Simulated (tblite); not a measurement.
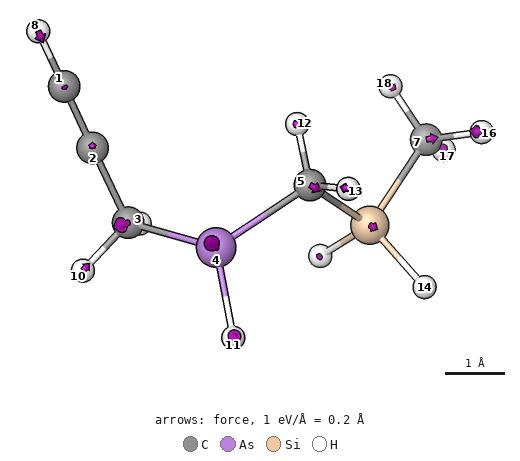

Starting geometry of C$_{5}$H$_{11}$AsSi with the computed forces as purple arrows. A ball-and-stick model, seen at a tilt.

All numbers below come from GFN2-xTB geometry optimisation, gas phase in tblite. 

**What follows when this structure is relaxed?**

It isn't relaxed: the largest force vector, on the As atom, is 4.35 eV/Å. The final displacements have little in common with the starting forces (cosine between the two patterns 0.29). An H atom moves most after the best rigid fit: 0.53 Å. By element the largest moves are H 0.53 Å, As 0.44 Å, C 0.34 Å, Si 0.30 Å. Some distances before and after: As–C 1.920 → 2.001 Å, As–H 1.573 → 1.514 Å, C–H 1.135 → 1.095 Å, C–H 1.083 → 1.049 Å. Among the angles between lasting bonds that change: C–As–H 113.6° → 92.8°, C–As–C 115.0° → 97.0°, C–As–H 113.1° → 96.3°. Among other motions, groups turn about C–Si by about 30°, C–Si by about 20°. Over 96 geometry steps the energy falls by 1.412 eV. Cost: 1.3 s on 1 thread of Arm Neoverse N1, with other jobs on the host.
